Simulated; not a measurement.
# Ag3TeF (built on the sites of a database entry of Ag3SI): a soft mode frozen in

Aim: this structure of Ag3TeF (built on the sites of a database entry of Ag3SI) is to be tested for unstable modes, and one is followed downhill.

Main program and level: unnamed code; DFT PBE, scalar-relativistic, plane waves, norm-conserving pseudopotentials.

The structure was built from a prototype and need not be the compound's stable phase.

**1. The structure**

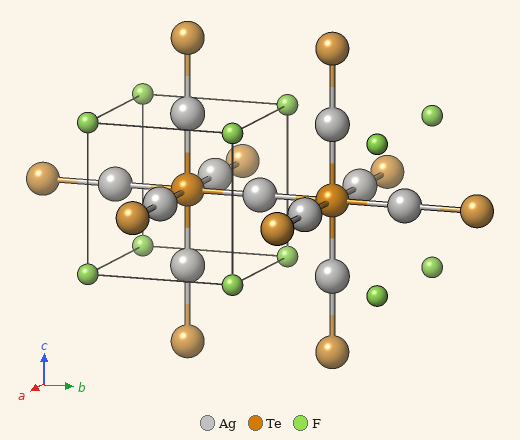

Start, viewed slightly off an axis; silver light grey, tellurium orange, fluorine green. 1×2×1 cells are drawn. Some periodic images of atoms are drawn too.

Structure file:

```cif
data_structure
_symmetry_space_group_name_H-M 'P 1'
_symmetry_Int_Tables_number 1
_cell_length_a 5.2749
_cell_length_b 5.2749
_cell_length_c 5.2749
_cell_angle_alpha 90.000
_cell_angle_beta 90.000
_cell_angle_gamma 90.000
_cell_volume 146.78
loop_
_atom_site_label
_atom_site_type_symbol
_atom_site_fract_x
_atom_site_fract_y
_atom_site_fract_z
_atom_site_occupancy
Ag1 Ag 0.50000 0.50000 0.00000 1
Ag2 Ag 0.00000 0.50000 0.50000 1
Ag3 Ag 0.50000 0.00000 0.50000 1
Te4 Te 0.50000 0.50000 0.50000 1
F5 F 0.00000 0.00000 0.00000 1
```

**2. Linear response at the zone centre**

The cell comes from relaxations at this level that are not shown. The zone centre is the only wavevector solved here; it holds the modes that light can see, as far as symmetry allows. The response to a homogeneous field gives the Born charges and the dielectric tensor, and its change with displacement the Raman tensors.

The input, input.yaml:

```yaml
crystal:
  lattice:
    - [5.2749394314, 0.0, 0.0]
    - [0.0, 5.2749394314, 0.0]
    - [0.0, 0.0, 5.2749394314]
  atoms:
    - { symbol: Ag, position: [0.5, 0.5, 0.0] }
    - { symbol: Ag, position: [0.0, 0.5, 0.5] }
    - { symbol: Ag, position: [0.5, 0.0, 0.5] }
    - { symbol: Te, position: [0.5, 0.5, 0.5] }
    - { symbol: F, position: [0.0, 0.0, 0.0] }
kpoints:
  mp_grid: { grid: [6, 6, 6] }
hamiltonian:
  xc: pbe
  pseudopotentials: { kind: nc }
scf:
  occupations: { method: fixed }
output:
  eigenvalues: true
phonons:
  method: dfpt
  dielectric: true
  rigid_motions: translations
  raman: true
```

Started as:

```sh
dft run input.yaml --threads 8 --pin off --max-ram 14336MiB --backend cpu --events-out ev --progress --plain --runs-dir out
```

Numbers of over 12 decimals in the logs are rounded to 6 here.

The log of the run:

```text
Engine: dft, x86_64-unknown-linux-gnu
Pseudopotentials: kind: nc
Pseudopotential: Ag, nc, valence charge 19, recommended cutoff 960 eV (normal), Ag.nc.paw
Pseudopotential: Te, nc, valence charge 16, recommended cutoff 1120 eV (normal), Te.nc.paw
Pseudopotential: F, nc, valence charge 7, recommended cutoff 1320 eV (normal), F.nc.paw
Functional definition: PBE
  parameter kappa = 0.804
  parameter beta = 0.066725
  exchange = pbe_x(kappa = kappa, mu = beta*pi^2/3)
  correlation = pbe_c(beta = beta)
Crystal: 5 atoms, lattice volume = 146.775 Å³
Basis set: ecut = 1320 eV, 15967 PW (Γ), exchange–correlation on 128×128×128 points (8 copies of the dense FFT grid, shifted against one another)
Bands: 48, of which v1, the nominal top of the filled ones, is band 40 counted from 1 (39 counted from 0)
Symmetry: 48 space group operations
k-points: 80 of 216 (irreducible under 2 space group operations, time reversal used)
Non-local potential: Ag, projectors of the file, l = 0: 2, l = 1: 2, l = 2: 2, l = 3: 1
Non-local potential: Te, projectors of the file, l = 0: 3, l = 1: 3, l = 2: 2, l = 3: 2
Non-local potential: F, projectors of the file, l = 0: 2, l = 1: 2, l = 2: 1
Initial density: superposition of atomic densities (chi_scale 0.1, normalization cell), built separately for each of the 2 bonded fragments (scf.initial_density.interfragment_charge_transfer: auto; true builds it for the cell as a whole; a typed value also counts as a typed key of the start: scf.initial_density.chi_scale says what that changes, if anything)
Initial wavefunctions: pseudopotential atomic-orbital guess
Functional: x = pbe(κ = 0.804, μ = 0.219515), c = pbe(β = 0.066725)
SCF iter   1: F=—  HF=-16292.987783 eV  |F-HF|=—  |Δ(HF+E_count)|=         —  Δρ=6.75e-2  dr2=9.18e0  ethr=3.10e-3  ⟨swp⟩=6.7  Hψ=15425  notcnv=0  defer=437
preconditioner: auto → Resta (q_TF=auto, 2.466 Å⁻¹)  ε∞=5.9  [insulator: Δε(μ)=1.820 eV  Ē_g=9.353 eV  n_scr=32 (ndim 8)  ℏωp=20.8 eV  f_vac=0.250  ε∞_Penn≈5.9]
SCF iter   2: F=—  HF=-16290.340453 eV  |F-HF|=—  |Δ(HF+E_count)|=    2.65e0  Δρ=2.58e-2  dr2=1.58e0  ethr=3.10e-3  ⟨swp⟩=3.4  Hψ=6787  notcnv=0  defer=464
SCF iter   3: F=—  HF=-16289.858477 eV  |F-HF|=—  |Δ(HF+E_count)|=   4.82e-1  Δρ=1.30e-2  dr2=6.19e-1  ethr=1.98e-3  ⟨swp⟩=2.8  Hψ=4882  notcnv=0  defer=460
SCF iter   4: F=—  HF=-16289.633234 eV  |F-HF|=—  |Δ(HF+E_count)|=   2.25e-1  Δρ=8.14e-3  dr2=9.74e-2  ethr=7.74e-4  ⟨swp⟩=3.6  Hψ=5350  notcnv=0  defer=470
SCF iter   5: F=—  HF=-16289.655934 eV  |F-HF|=—  |Δ(HF+E_count)|=   2.27e-2  Δρ=8.05e-3  dr2=1.17e-1  ethr=1.22e-4  ⟨swp⟩=3.2  Hψ=7049  notcnv=0  defer=472
SCF iter   6: F=—  HF=-16289.640775 eV  |F-HF|=—  |Δ(HF+E_count)|=   1.52e-2  Δρ=4.89e-3  dr2=4.60e-2  ethr=1.22e-4  ⟨swp⟩=1.5  Hψ=4474  notcnv=0  defer=471
SCF iter   7: F=—  HF=-16289.632669 eV  |F-HF|=—  |Δ(HF+E_count)|=   8.11e-3  Δρ=1.01e-3  dr2=2.42e-3  ethr=5.75e-5  ⟨swp⟩=2.1  Hψ=4207  notcnv=0  defer=470
SCF iter   8: F=—  HF=-16289.632473 eV  |F-HF|=—  |Δ(HF+E_count)|=   1.95e-4  Δρ=2.14e-4  dr2=4.39e-5  ethr=3.03e-6  ⟨swp⟩=2.0  Hψ=6291  notcnv=0  defer=473
SCF iter   9: F=—  HF=-16289.633392 eV  |F-HF|=—  |Δ(HF+E_count)|=   9.18e-4  Δρ=1.17e-4  dr2=2.57e-5  ethr=5.49e-8  ⟨swp⟩=3.0  Hψ=7227  notcnv=0  defer=470
SCF iter  10: F=—  HF=-16289.633388 eV  |F-HF|=—  |Δ(HF+E_count)|=   3.66e-6  Δρ=4.84e-5  dr2=5.32e-6  ethr=3.22e-8  ⟨swp⟩=2.3  Hψ=4869  notcnv=0  defer=468
[...]
SCF iter  14: F=—  HF=-16289.633387 eV  |F-HF|=—  |Δ(HF+E_count)|=  3.17e-10  Δρ=4.83e-7  dr2=2.50e-10  ethr=2.08e-12  ⟨swp⟩=3.0  Hψ=8364  notcnv=0  defer=468
SCF iter  15: F=-16289.633387 eV  HF=-16289.633387 eV  |F-HF|=3.64e-11  |Δ(HF+E_count)|=  2.55e-11  Δρ=2.37e-7  dr2=5.55e-11  ethr=1.00e-12  ⟨swp⟩=25.3  Hψ=36939  notcnv=0
SCF 1 converged in 15 iterations: F = -16289.633387 eV  dr2 = 5.55e-11
DFPT response loops at Γ: preconditioner auto → none (the input reference at scf.mixing.eps_inf says where Resta's filter doesn't serve); β = 0.50; Broyden in place of MSR1
── the response to a field inside a basis, on 8×8×8 k-points: an SCF that follows is theirs, and a resumed run solves both again ──
Bands: 41, of which v1, the nominal top of the filled ones, is band 40 counted from 1 (39 counted from 0)
k-points: 20
Initial density: handed on by an earlier stage of this run
Initial wavefunctions: pseudopotential atomic-orbital guess (no wavefunctions were taken with the density)
Eigensolver: Dense (20 Hₖ)
SCF iter   1: F=—  HF=-16289.392227 eV  |F-HF|=—  |Δ(HF+E_count)|=         —  Δρ=5.83e-4  dr2=1.14e-4  ethr=1.00e-1
preconditioner: auto → Resta (q_TF=auto, 2.466 Å⁻¹)  ε∞=12.1  [insulator: Δε(μ)=1.431 eV  Ē_g=6.242 eV  n_scr=32 (ndim 8)  ℏωp=20.8 eV  f_vac=0.265  ε∞_Penn≈12.1]
SCF iter   2: F=—  HF=-16289.392235 eV  |F-HF|=—  |Δ(HF+E_count)|=   7.64e-6  Δρ=2.76e-4  dr2=3.43e-5  ethr=1.43e-7
SCF iter   3: F=—  HF=-16289.392244 eV  |F-HF|=—  |Δ(HF+E_count)|=   8.93e-6  Δρ=1.36e-4  dr2=1.60e-5  ethr=4.29e-8
SCF iter   4: F=—  HF=-16289.392242 eV  |F-HF|=—  |Δ(HF+E_count)|=   2.07e-6  Δρ=3.06e-5  dr2=1.51e-6  ethr=2.00e-8
SCF iter   5: F=—  HF=-16289.392242 eV  |F-HF|=—  |Δ(HF+E_count)|=   1.46e-7  Δρ=8.86e-6  dr2=2.23e-7  ethr=1.89e-9
SCF iter   6: F=—  HF=-16289.392242 eV  |F-HF|=—  |Δ(HF+E_count)|=   4.47e-8  Δρ=3.43e-6  dr2=3.33e-8  ethr=2.78e-10
SCF iter   7: F=—  HF=-16289.392242 eV  |F-HF|=—  |Δ(HF+E_count)|=   3.98e-8  Δρ=8.39e-7  dr2=1.87e-9  ethr=4.16e-11
SCF iter   8: F=-16289.392242 eV  HF=-16289.392242 eV  |F-HF|=1.76e-10  |Δ(HF+E_count)|=   3.66e-9  Δρ=2.22e-7  dr2=9.27e-11  ethr=2.33e-12
SCF 1 converged in 8 iterations: F = -16289.392242 eV  dr2 = 9.27e-11
DFPT response loops at Γ: mixed as the last ones told, above
DFPT response loops at Γ: mixed as the last ones told, above
WARN: field response: ε∞ stands inside a basis, on 8×8×8 points; the force constants stand on the 6×6×6 k-mesh, whose period is 13.61 times the interband length at k = (0.0000, -0.5000, -0.5000), direct gap 1.700 eV, under 14: take them and everything formed from them as unconverged, and compare with a denser kpoints.mp_grid
SCF converged after 15 iterations
Free energy (F): -16289.633387 eV
Harris-Foulkes:  -16289.633387 eV  (|F-HF|=3.64e-11)
Internal energy: -16289.633387 eV  (E = F + TS)
E sigma→0 (E₀):  -16289.633387 eV
Fermi energy:    5.629035 eV
--- Per-component energies (eV) ---
  E_band       = -1626.864649
  E_kinetic    = 6474.987214
  E_local      = -16470.575206  (includes V_loc(G=0)·N_el)
  E_nonlocal   = -1110.259457
  E_hartree    = 5830.307824
  E_xc         = -2798.180145
  E_vxc        = -2181.633448  (∫ρ·V_xc dr)
  E_ewald      = -8215.913616
  E_smearing   = -0.000000  (= −TS)
  E_closure    = -0.000000  (closes the sum)
  Σ components = -16289.633387   (vs F -16289.633387, Δ=0.00e0)
--- Band table (eV; the first three rows and the last of 80) ---
  k-point 0: bands = [... 36 lower, 2.8354, 5.4806, 5.4806, 5.4806, 6.8343, 7.6223, 7.6223, 12.4534, ... 4 higher]
  k-point 1: bands = [... 36 lower, 3.2048, 5.4159, 5.4847, 5.4847, 7.1298, 7.6600, 8.1607, 12.1235, ... 4 higher]
  k-point 2: bands = [... 36 lower, 3.6461, 5.3136, 5.4886, 5.4886, 7.2969, 7.7438, 9.8352, 11.4084, ... 4 higher]
  k-point 79: bands = [... 36 lower, 4.6043, 5.2635, 5.2635, 5.2635, 8.5838, 8.5838, 8.5838, 12.4750, ... 4 higher]
--- Phonons (Γ-DFPT): 4 representative perturbations + reference, on 80 of 216 k-points (Σ response iterations 17) ---
  k mesh reduced under 2 symmetry operations, with k and −k counted as one. Each operation leaves every solved perturbation unchanged. A smaller set is not considered because the run solves the response to a homogeneous field
  ASR residual: 1.101e-3 → 0.000e0 eV/Å²; symmetrization residual: 1.188e-5 eV/Å²
  ASR residual per site (eV/Å²): 1.10e-3 1.10e-3 1.10e-3 1.83e-4 3.38e-4
  Γ frequencies (cm⁻¹): -116.56 -116.56 -116.56 -57.09 -57.09 -57.09 -52.53 -52.53 -52.53 0.00 0.00 0.00 217.84 217.84 217.84
  ε∞ (high-frequency dielectric tensor):
        5.592934     0.000000     0.000000
        0.000000     5.592934     0.000000
        0.000000     0.000000     5.592934
  softest optical mode at Γ: -116.56 cm⁻¹; the repairs (sum rule, projections) moved no ω² at Γ by more than (2.72 cm⁻¹)²
  Born effective charges Z* (e; rows j = field, columns β = displacement):
    site 0:
         0.64713    0.00000    0.00000
        -0.00000    0.64713   -0.00000
        -0.00000    0.00000    0.99149
    site 1:
         0.99149    0.00000    0.00000
         0.00000    0.64713    0.00000
        -0.00000    0.00000    0.64713
    site 2:
         0.64713   -0.00000    0.00000
        -0.00000    0.99149    0.00000
        -0.00000    0.00000    0.64713
    site 3:
        -0.57343    0.00000    0.00000
         0.00000   -0.57343    0.00000
         0.00000    0.00000   -0.57343
    site 4:
        -1.71231   -0.00000    0.00000
        -0.00000   -1.71231    0.00000
        -0.00000    0.00000   -1.71231
  Z* charge neutrality: 3.072e-3 e pre-enforcement
  solved inside a basis spanned on kpoints, on 8×8×8 k-points transformed towards the longest dipole: ε∞ is read to err by 3.0e-2, Z* by 2.8e-2 e (field_mesh: kpoints solves on kpoints); Z* is corrected for what the basis lacks
  Raman tensors (in the event stream and the table raman_tensors.tsv): an entry may err by 6.6e-2 Å², one of the second-order susceptibility by 9.5e-18 pm/V (basis, points and sum rule); their sum over the sites missed zero by 7.205e-19 Å² ahead of its enforcement
  optical modes at Γ without the LO–TO term, one row a degenerate level:
      ω (cm⁻¹)  modes    IR ((D/Å)²/amu)  static Raman (Å⁴/amu)  depolarisation
       -116.56      3            10.6475                 0.0000               —
        -57.09      3             0.0000                 0.0000               —
        -52.53      3             0.7298                 0.0000               —
        217.84      3             0.6507                 0.0000               —
  optical modes at Γ + LO–TO along q̂ = [1.0000, 0.0000, 0.0000]:
      ω (cm⁻¹)  modes    IR ((D/Å)²/amu)  static Raman (Å⁴/amu)  depolarisation
       -116.56      2             7.0983                 0.0000               —
        -77.16      1             1.7459                 0.0000               —
        -57.09      3             0.0000                 0.0000               —
        -52.53      2             0.4865                 0.0000               —
        -25.41      1             1.9553                 0.0000               —
        217.84      2             0.4338                 0.0000               —
        219.38      1             0.3081                 0.0000               —
  optical modes at Γ + LO–TO along q̂ = [0.0000, 1.0000, 0.0000]:
      ω (cm⁻¹)  modes    IR ((D/Å)²/amu)  static Raman (Å⁴/amu)  depolarisation
       -116.56      2             7.0983                 0.0000               —
        -77.16      1             1.7459                 0.0000               —
        -57.09      3             0.0000                 0.0000               —
        -52.53      2             0.4865                 0.0000               —
        -25.41      1             1.9553                 0.0000               —
        217.84      2             0.4338                 0.0000               —
        219.38      1             0.3081                 0.0000               —
  optical modes at Γ + LO–TO along q̂ = [0.0000, 0.0000, 1.0000]:
      ω (cm⁻¹)  modes    IR ((D/Å)²/amu)  static Raman (Å⁴/amu)  depolarisation
       -116.56      2             7.0983                 0.0000               —
        -77.16      1             1.7459                 0.0000               —
        -57.09      3             0.0000                 0.0000               —
        -52.53      2             0.4865                 0.0000               —
        -25.41      1             1.9553                 0.0000               —
        217.84      2             0.4338                 0.0000               —
        219.38      1             0.3081                 0.0000               —
```

Run time: 5.3 min. Hardware: 8 threads of Intel Xeon 6975P-C (Granite Rapids), shared host; peak memory 9.6 GiB; 39 min of CPU time.

Reading the cycles: dr2 is the Hartree energy of the density residual (eV), the measure of convergence; HF is the Harris–Foulkes estimate of the energy, which meets the free energy F at convergence.

This step gave:

```yaml
gap_on_the_k_mesh: 1.205 eV
volume_per_atom: 29.36 Å³
sum_rule_residual_before_enforcement: 0.001101 eV/Å²
miss_of_the_charge_sum_rule: 0.003072 e
estimated_error_of_the_dielectric_tensor: 0.03030
estimated_error_of_the_born_charges: 0.02843 e
point_group: m-3m
highest_optical_mode_at_the_zone_centre_no_lo_to_term: 217.8 cm⁻¹
lowest_optical_zone_centre_mode: -116.6 cm⁻¹
mean_high_frequency_dielectric_constant: 5.593
largest_born_charge_third_of_the_trace: -1.712 e
top_of_the_zone_centre_spectrum_with_the_field: 219.4 cm⁻¹
```

Without the LO-TO term. Patterns of degenerate modes are one choice out of their space. The modes at Γ (shares of kinetic energy by element, %) (negative means imaginary):

```
mode  frequency (cm⁻¹)  symmetry  Ag %  Te %  F %
   1            -116.6       T1u    16     1   83
   2            -116.6       T1u    16     1   83
   3            -116.6       T1u    16     1   83
   4             -57.1       T2u   100     0    0
   5             -57.1       T2u   100     0    0
   6             -57.1       T2u   100     0    0
   7             -52.5       T1u    59    28   13
   8             -52.5       T1u    59    28   13
   9             -52.5       T1u    59    28   13
  10               0.0  acoustic    69    27    4
  11               0.0  acoustic    69    27    4
  12               0.0  acoustic    69    27    4
  13             217.8       T1u    56    44    0
  14             217.8       T1u    56    44    0
  15             217.8       T1u    56    44    0
```

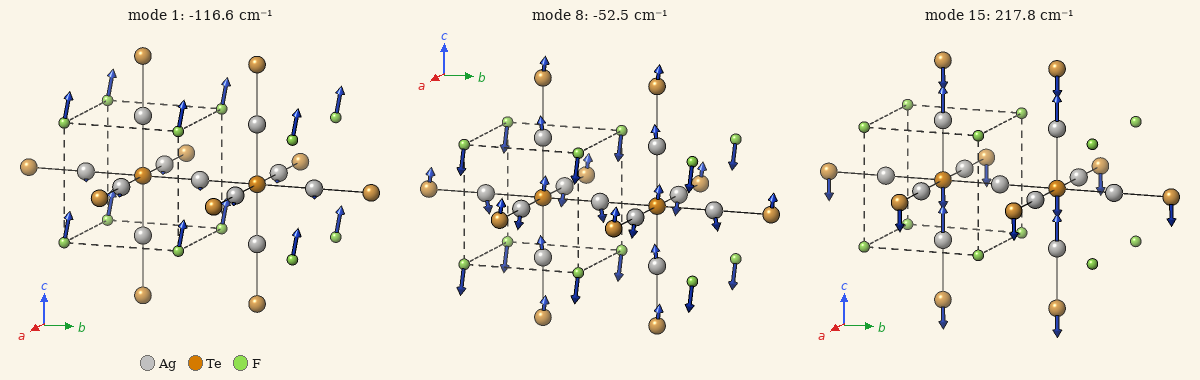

Displacement patterns of modes 1, 8 and 15 at Γ; arrows are exaggerated. 1×2×1 cells are drawn. Some periodic images of atoms are drawn too.

Before it was imposed, the acoustic sum rule was missed by 0.0011 eV/Å² and the charge sum rule by 0.0031 e. Small misses are needed for a sound result but don't prove that mesh and cutoff are converged. The lowest optical mode is imaginary, 116.6i cm⁻¹, so the energy falls along it.

The log warns of the k mesh: “the force constants stand on the 6×6×6 k-mesh, whose period is 13.61 times the interband length at k = (0.0000, -0.5000, -0.5000), direct gap 1.700 eV, under 14: take them and everything formed from them as unconverged”.

**3. The mode frozen in, largest atomic shift 0 Å**

The mode followed lies at Γ with frequency 57.1i cm⁻¹ and is 3-fold degenerate, one of the unstable modes though not the softest. At small amplitude the distorted cell has space group no. 38 by a symmetry search on the positions. The undistorted cell that holds it gives the zero of energy on the same k mesh.

Changes to input.yaml since step 2:

```diff
@@ -17,9 +17,6 @@
 scf:
-  occupations: { method: fixed }
+  occupations: { method: gaussian, width: 0.02 }
 output:
+  forces: true
+  stress: true
   eigenvalues: true
-phonons:
-  method: dfpt
-  dielectric: true
-  rigid_motions: translations
-  raman: true
```

The log of the run:

```text
[...]
Crystal: 5 atoms, lattice volume = 146.775 Å³
Basis set: ecut = 1320 eV, 15967 PW (Γ), exchange–correlation on 128×128×128 points (8 copies of the dense FFT grid, shifted against one another)
Bands: 48, of which v1, the nominal top of the filled ones, is band 40 counted from 1 (39 counted from 0)
Symmetry: 48 space group operations
[...]
k-points: 20 of 216
[...]
k-point 0: bands = [... 36 lower, 2.8354, 5.4809, 5.4809, 5.4809, 6.8343, 7.6223, 7.6223, 12.4534, ... 2 higher]
  k-point 1: bands = [... 36 lower, 3.2048, 5.4161, 5.4850, 5.4850, 7.1299, 7.6600, 8.1607, 12.1235, ... 2 higher]
  k-point 2: bands = [... 36 lower, 3.6461, 5.3139, 5.4889, 5.4889, 7.2970, 7.7438, 9.8352, 11.4084, ... 2 higher]
  k-point 19: bands = [... 36 lower, 4.6043, 5.2638, 5.2638, 5.2638, 8.5838, 8.5838, 8.5838, 12.4750, ... 2 higher]
[key lines of the parts left out:]
SCF converged after 11 iterations
Free energy (F): -16289.633387 eV
Fermi energy:    6.232067 eV
P = ⅓ Tr σ = -0.0000 GPa (-0.000 kbar)
```

Run time: 4.1 s. Hardware: 8 threads; peak memory 1.9 GiB; 30 s of CPU time.

Numbers from this step:

```yaml
pressure: -1.12e-5 GPa
energy_from_the_undistorted_cell: 0 meV/atom
```

At this level the gap is 1.20 eV on the k-mesh of the self-consistent run, which can miss the band edges.

**4. The mode frozen in, largest atomic shift 0.6 Å**

The atoms are moved along the unstable eigenvector, the largest shift by 0.6 Å, with the cell fixed.

input.yaml, the sections that differ from step 3:

```yaml
crystal:
  lattice:
    - [5.2749394314, 0.0, 0.0]
    - [0.0, 5.2749394314, 0.0]
    - [0.0, 0.0, 5.2749394314]
  atoms:
    - { symbol: Ag, position: [0.5, 0.4195698691, 0.0] }
    - { symbol: Ag, position: [0.0, 0.5804301309, 0.5804301309] }
    - { symbol: Ag, position: [0.5, 0.0, 0.4195698691] }
    - { symbol: Te, position: [0.5, 0.5, 0.5] }
    - { symbol: F, position: [0.0, 0.0, 0.0] }
# kpoints, hamiltonian, scf, output: as in step 3
```

The log of the run:

```text
[...]
Crystal: 5 atoms, lattice volume = 146.775 Å³
Basis set: ecut = 1320 eV, 15967 PW (Γ), exchange–correlation on 128×128×128 points (8 copies of the dense FFT grid, shifted against one another)
Bands: 48, of which v1, the nominal top of the filled ones, is band 40 counted from 1 (39 counted from 0)
Symmetry: 4 space group operations
[...]
k-point 0: bands = [... 36 lower, 3.8622, 5.2316, 5.2588, 5.2861, 6.4526, 7.5734, 7.7998, 12.2903, ... 2 higher]
  k-point 1: bands = [... 36 lower, 4.0207, 5.1616, 5.2540, 5.2725, 6.8717, 7.8111, 8.1807, 11.8278, ... 2 higher]
  k-point 2: bands = [... 36 lower, 4.2892, 5.0877, 5.2315, 5.2539, 7.2511, 7.9282, 9.6717, 11.0346, ... 2 higher]
  k-point 51: bands = [... 36 lower, 4.5390, 5.0051, 5.0427, 5.0607, 8.3056, 8.7200, 8.7922, 12.3343, ... 2 higher]
[key lines of the parts left out:]
SCF converged after 11 iterations
Free energy (F): -16290.017198 eV
Fermi energy:    5.927661 eV
P = ⅓ Tr σ = -1.4975 GPa (-14.975 kbar)
```

The job ended after 12 s (8 threads; peak memory 2.2 GiB).

Numbers from this step:

| Quantity | Value |
| --- | --- |
| pressure | -1.497 GPa |
| gap on the k-mesh | 1.050 eV |
| energy from the undistorted cell | -76.76 meV/atom |

The energy, extrapolated to zero smearing, is -76.76 meV/atom against the undistorted cell.

The run ends at a pressure of -1.50 GPa, with forces up to 0.53 eV/Å.

[end of part 1 of 3]

[Logs are printed without paths, hosts, clocks, repeated set-up lines and the standing remarks that a program may print on its own settings, such as how far it seeks lower states.]

[Hosts, paths, dates, database ids (printed as entryN), source tags and the programs' standing remarks are cut or masked in the printed files.]
